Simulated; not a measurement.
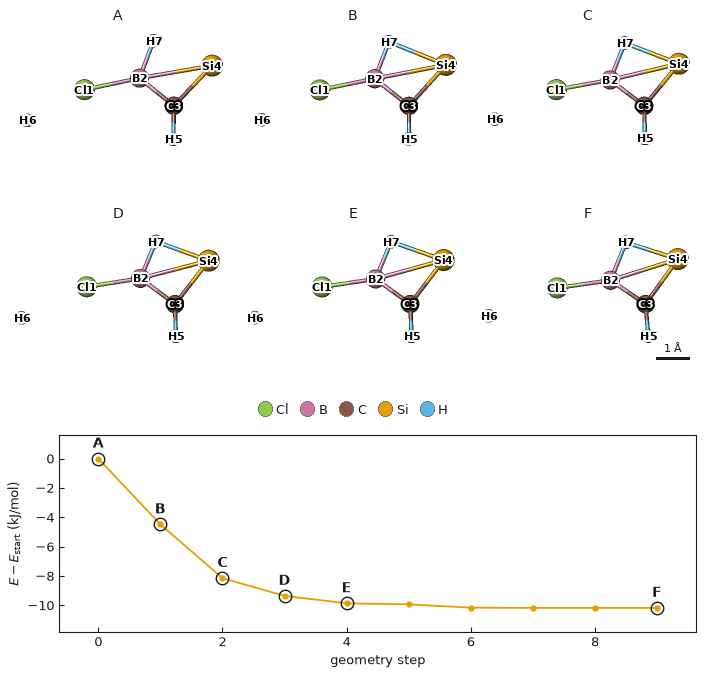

Frames of a relaxation of CH3BClSi (charge −1), marked on the history of the run. Style: ball-and-stick. Shown at a tilt.



Computed with RKS PBE0-D4/def2-TZVPD.

The input:
```yaml
crystal:
  periodic: [false, false, false]
  atoms:
    - {symbol: Cl, position_ang: [-2.039967, -0.049795, 0.829376]}
    - {symbol: B, position_ang: [-0.518551, 0.331635, -0.131169]}
    - {symbol: C, position_ang: [0.847407, -0.253100, -0.144779]}
    - {symbol: Si, position_ang: [1.024182, 0.421948, -1.782284]}
    - {symbol: H, position_ang: [1.350330, -0.967723, 0.518233]}
    - {symbol: H, position_ang: [-3.806278, -1.185878, 1.773394]}
    - {symbol: H, position_ang: [-0.730682, 1.117424, -1.108156]}
basis:
  gaussian: {orbitals: def2-TZVPD}
total_charge: -1
hamiltonian: {xc: pbe0, dispersion: d4}
relax: {f_tol: 0.005, max_steps: 200}
```

Command:
```bash
dft run in.yaml --threads 2 --pin off --events-out ev --progress --plain --max-ram 4352MiB
```

> What happens along the run?

The atom that moves furthest after the best rigid fit is H6 (0.29 Å). Largest moves by element: H 0.29 Å, Si 0.22 Å, B 0.14 Å, Cl 0.09 Å, C 0.05 Å. Among the contacts that change: Si4–H7 2.004 → 1.779 Å, B2–Si4 2.261 → 2.178 Å, Cl1–B2 1.839 → 1.759 Å, B2–H7 1.272 → 1.302 Å. Among the angles between lasting bonds that change: Cl1–B2–C3 133.1° → 140.5°, Si4–B2–H7 61.8° → 54.7°, C3–B2–H7 112.9° → 107.9°. Over 9 geometry steps the energy falls by 10.2 kJ/mol. Largest force component: 0.98 eV/Å at the start, 0.0029 eV/Å at the end. The run took 74 s on 2 threads of Intel Xeon Platinum 8259CL @ 2.50GHz (shared host). From step 0 to 1: Si4 moves most (0.05 Å), energy −4.48 kJ/mol. From step 1 to 2: Si4 moves most (0.07 Å), energy −3.66 kJ/mol. From step 2 to 3: H6 moves most (0.11 Å), energy −1.21 kJ/mol. From step 3 to 4: H6 moves most (0.05 Å), energy −0.51 kJ/mol. From step 4 to 9: H6 moves most (0.07 Å), energy −0.32 kJ/mol.

```tsv
step	E − E(0), kJ/mol	largest force component, eV/Å
0	0.00	0.9804
1	-4.48	0.5234
2	-8.14	0.3185
3	-9.36	0.2487
4	-9.86	0.1215
5	-9.93	0.1797
6	-10.16	0.0417
7	-10.17	0.0107
8	-10.17	0.0138
9	-10.18	0.0029
```

Limits of the set-up: the start holds two separate molecules, 2.3 Å apart at their closest, whose relative position is a soft coordinate.
